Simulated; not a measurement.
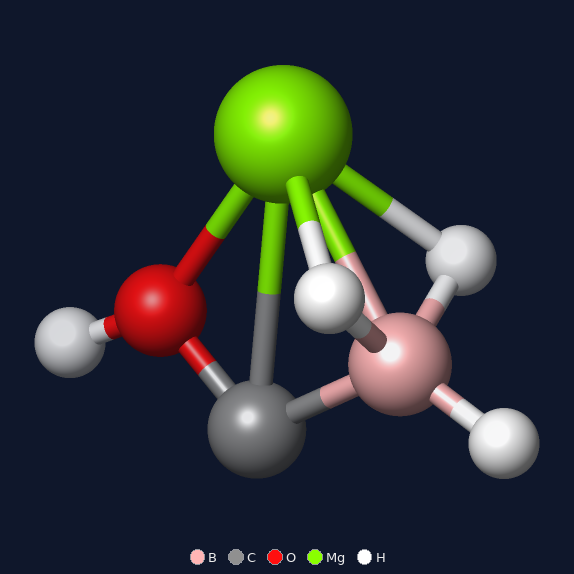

The species has charge +1 and is a spin singlet. The computed structure is the end point of a PBE0-D4/def2-TZVP optimisation. No frequency run is at hand to confirm it as a minimum. Method: RHF-CCSD(T), frozen core/def2-TZVPP.

Computed properties:

The species is CH₄BMgO⁺.
- T1 diagnostic: 0.025

Cost: the CCSD(T)/def2-TZVPP run behind this (8 atoms in its input) took 19 s of wall time on 2 threads of Intel Xeon 6975P-C. The host was shared, and the program was a development build.
